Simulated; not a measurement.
# Relaxing amorphous 50ZnO–25In₂O₃–25Ga₂O₃ (mol %) with density-functional theory

Amorphous 50ZnO–25In₂O₃–25Ga₂O₃ (mol %) at 5.55 g/cm³. 84 atoms were held at 2600 K for 0.7 ps with the machine-learned potential MACE-MP-0b2 and cooled to 300 K within 2.7 ps, a quench that leaves the atoms little time to order. After that the atoms were relaxed with PBE in the fixed cell. The density is an input, not a result. The plots compare the cell that the potential left with the relaxed one, as smoothed shares.

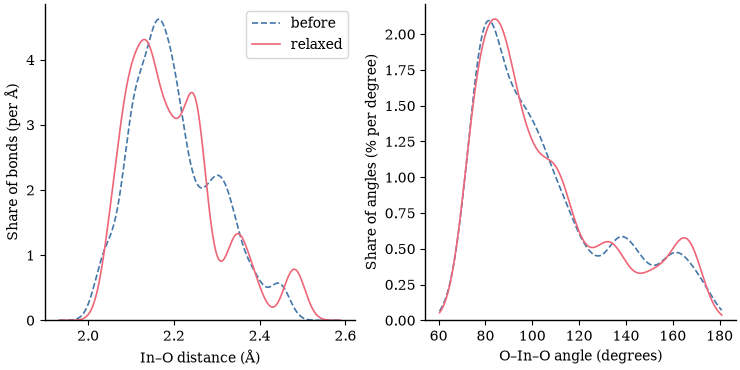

The mean In–O bond goes from 2.201 to 2.199 Å, and its spread from 0.098 to 0.106 Å. The O–In–O angles average 105.3° before and 105.3° after, with standard deviations of 28.0° and 28.1°. The relaxation frees 4 meV per atom. No In atom changes its number of O neighbours.

Values given without a source come from calculations.

What the underlying runs cost (PBE, ZnInGaO4, 84 atoms, k-mesh 1×1×1, cutoff 420 eV), all on 4 threads of Intel Xeon Platinum 8488C (Sapphire Rapids), shared host:

| run | wall time |
| --- | --- |
| SCF | 18 s |
| relaxation of atoms | 1.8 min |
